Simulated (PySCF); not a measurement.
CH₆HfO₈Ti

The calculation's input:

```
{"job": {"kind": "nmr", "xc": "PBE0", "basis": {"default": "pcSseg-1", "Hf": "def2-SVP"}}, "charge": 0, "multiplicity": 1}
C     -1.137924    -1.494676    -0.896506
O     -1.211912    -0.827375     0.292027
Ti    -1.148679     0.920619    -0.138400
O     -2.330905     1.138120    -1.361988
O     -1.735174     2.026829     1.031134
O      0.388837     1.212384    -1.046238
O      0.069095    -1.518340    -1.333562
Hf     1.148671    -0.876033     0.177928
O      0.711622     0.586605     1.408441
O      1.289151    -2.490565     1.129380
O      2.943350    -0.706056    -0.348364
H     -3.245340     1.424306    -1.444114
H     -1.379880     2.237023     1.900552
H      0.420955     1.323584    -2.007088
H      1.334925     1.321215     1.344111
H      0.417726    -2.790466     1.423759
H      3.465481    -1.487173    -0.131073
```

Run with:

```sh
OMP_NUM_THREADS=1 python cluster_run.py task.json out
```

Geometry: GFN2-xTB; core potentials replace the inner electrons of Hf.

Theory: PySCF 2.14.0, PBE0/pcSseg-1 Hf:def2-SVP, SCF density, gas phase, non-relativistic.

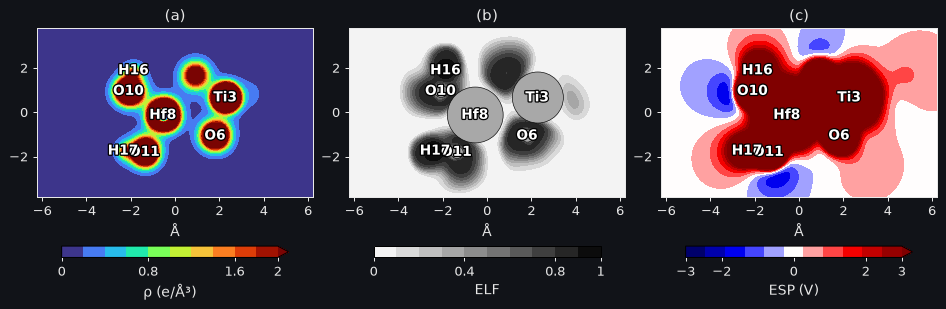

Figure 1. (a) electron density; (b) electron localisation function; (c) electrostatic potential on the plane of atoms O10, Hf8 and H17. Grey discs cover the atomic cores in the ELF map.

**Describe what can be read from this map.**

The section cuts through Ti, O, Hf and H sites. Hf–O (1.88 Å): the density is about 1 e/Å³ at the midpoint; the ELF peaks at about 0.90 in the valence shell of O, 0.5 Å from its nucleus, and drops to about 0.25 between the two atoms. Hf–Ti (2.93 Å): ρ is about 0.16 e/Å³ halfway; the ELF is about 0.05 at the midpoint. Outside the dense part of the molecule the potential is most negative (−1.8 V) near O11.

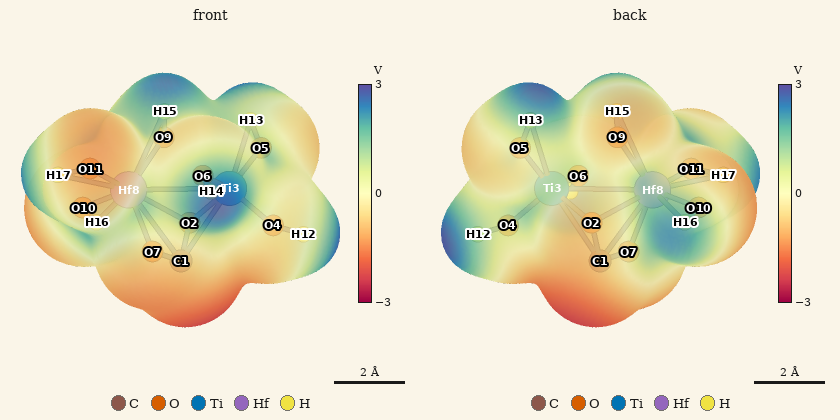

Figure 2. The electrostatic potential painted on the density surface at 0.002 e/bohr³, seen from the front and from behind; the colour scale runs from red (negative) to blue (positive).

**Describe the electrostatic potential map.**

The most negative region (about −2.2 V, or −51 kcal/mol for a unit charge) lies over C1, the most positive (about +2.8 V, or +65 kcal/mol for a unit charge) over H12, H13 and H14.

Cost: the PBE0/pcSseg-1 Hf:def2-SVP NMR shielding run behind this (17 atoms in its input) needed 71 s (wall time) on one thread of Intel Xeon 6975P-C, with a peak memory of 1.2 GiB. The host was shared, so the time is rough.
